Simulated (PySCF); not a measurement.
**Run report: C2Cl4, core-level calculation**

The run: core-level calculation of C2Cl4, SMILES ClC(Cl)=C(Cl)Cl. Method and program: delta-SCF UKS r2SCAN, pcX-2 on the ionised atom, pcseg-1 elsewhere, spin-free X2C (PySCF 2.14.0).

Figures and captions count atoms from 1; the log counts them from 0 in places.

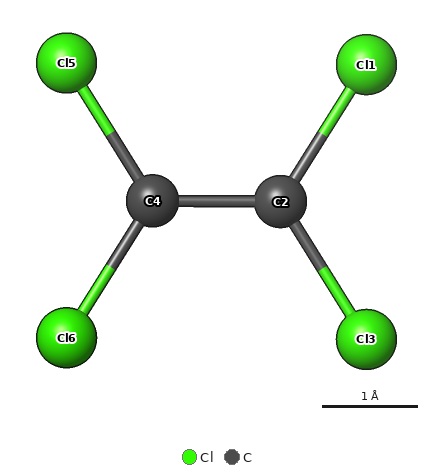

**Figure 1.** The input geometry (ball-and-stick view, seen at a tilt; atoms are numbered from 1 in the order of the input). Bond lengths as drawn: C–C 1.35 Å and C–Cl 1.71 Å.

The input:
```
{"job": {"kind": "xps", "xc": "r2SCAN"}, "charge": 0, "multiplicity": 1}
Cl    -2.004007    -0.671463     0.358076
C     -0.587215     0.269635     0.166892
Cl    -0.758663     1.949519     0.445551
C      0.594759    -0.280277    -0.182693
Cl     0.768034    -1.960434    -0.458688
Cl     2.012268     0.660528    -0.371045
```

The first line tells a small driver script what to run in PySCF; the rest is the geometry in Å.

Command:
```bash
OMP_NUM_THREADS=1 python <driver script> task.json out
```

The program's output:
```
ground state, core basis on atom 0 (Cl), 142 functions
  cycle   1  E = -1921.94346413  |g| = 3.36e-01
  cycle   2  E = -1921.86012738  |g| = 6.60e-01
  cycle   3  E = -1921.96767775  |g| = 6.83e-02
  cycle   4  E = -1921.96882559  |g| = 1.74e-02
  cycle   5  E = -1921.96888032  |g| = 7.93e-03
  cycle   6  E = -1921.96889177  |g| = 4.05e-03
  cycle   7  E = -1921.96889479  |g| = 3.03e-04
  E(ground) = -1921.97263437 Eh
hole in Cl 1s of atom 0
  cycle   1  E = -1816.75336356  |g| = 5.46e+00
  cycle   2  E = -1815.09585879  |g| = 2.69e+00
  cycle   3  E = -1806.61022201  |g| = 3.12e+00
  cycle   4  E = -1817.67952713  |g| = 7.43e-01
  cycle   5  E = -1817.49483896  |g| = 9.89e-01
  cycle   6  E = -1817.99470470  |g| = 6.64e-02
  cycle   7  E = -1817.99430434  |g| = 6.90e-02
  cycle   8  E = -1817.99729687  |g| = 1.01e-02
  cycle   9  E = -1817.99735064  |g| = 3.55e-03
  cycle  10  E = -1817.99735564  |g| = 1.39e-03
  cycle  11  E = -1817.99735588  |g| = 2.07e-04
  E(ion) = -1817.99992806 Eh   <S^2> = 0.7516   hole on atom = 1.000   binding energy = 2829.241 eV
hole in Cl 2p of atom 0
  cycle   1  E = -1913.86808245  |g| = 1.66e+00
  cycle   2  E = -1911.77225394  |g| = 1.99e+00
  cycle   3  E = -1913.42918283  |g| = 1.14e+00
  cycle   4  E = -1914.28616473  |g| = 2.88e-01
  cycle   5  E = -1914.30836400  |g| = 2.34e-01
  cycle   6  E = -1914.33296149  |g| = 7.05e-02
  cycle   7  E = -1914.33537222  |g| = 2.92e-02
  cycle   8  E = -1914.33577468  |g| = 9.22e-03
  cycle   9  E = -1914.33582794  |g| = 1.77e-03
  cycle  10  E = -1914.33582837  |g| = 6.14e-04
  cycle  11  E = -1914.33582980  |g| = 2.60e-04
  E(ion) = -1914.33887549 Eh   <S^2> = 0.7528   hole on atom = 1.001   binding energy = 207.725 eV
  2p3/2 = 206.986 eV   2p1/2 = 208.653 eV
ground state, core basis on atom 1 (C), 131 functions
  cycle   1  E = -1921.78858144  |g| = 6.85e-02
  cycle   2  E = -1921.78754574  |g| = 7.23e-02
  cycle   3  E = -1921.78838403  |g| = 4.37e-02
  cycle   4  E = -1921.78884586  |g| = 1.04e-02
  cycle   5  E = -1921.78887476  |g| = 2.63e-03
  cycle   6  E = -1921.78888264  |g| = 3.22e-04
  E(ground) = -1921.79225592 Eh
hole in C 1s of atom 1
  cycle   1  E = -1910.40503700  |g| = 1.53e+00
  cycle   2  E = -1906.58180923  |g| = 3.04e+00
  cycle   3  E = -1910.77296209  |g| = 5.66e-01
  cycle   4  E = -1910.88475807  |g| = 4.01e-01
  cycle   5  E = -1910.99507266  |g| = 1.01e-01
  cycle   6  E = -1910.99779052  |g| = 6.32e-02
  cycle   7  E = -1910.99960598  |g| = 2.22e-02
  cycle   8  E = -1910.99993788  |g| = 3.56e-03
  cycle   9  E = -1910.99996104  |g| = 1.86e-03
  cycle  10  E = -1910.99997116  |g| = 7.32e-04
  cycle  11  E = -1910.99997210  |g| = 1.92e-04
  E(ion) = -1911.00336311 Eh   <S^2> = 0.7943   hole on atom = 1.000   binding energy = 293.581 eV
```

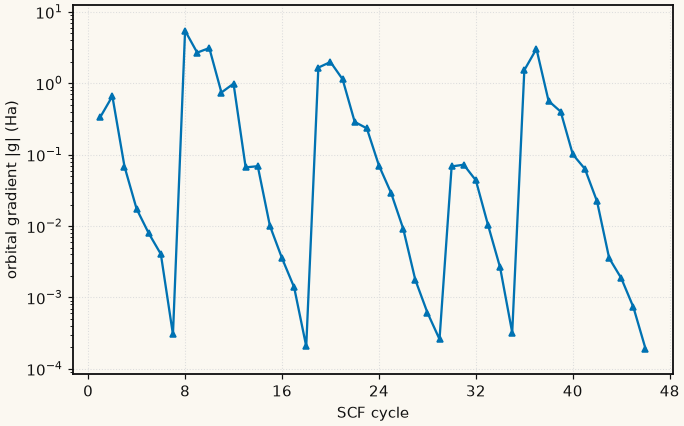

**Figure 2.** Convergence of the self-consistent field: orbital gradient |g| against the SCF cycle. All cycles printed in the log are drawn one after another.

Results in brief:

| quantity | value |
| --- | --- |
| outcome | converged |
| hardware | 1 CPU thread, shared host |
| wall time | 5.1 s |
| peak memory | 0.44 GiB |

Hardware used: one thread of AMD EPYC 9R45. The machine was shared with other jobs.
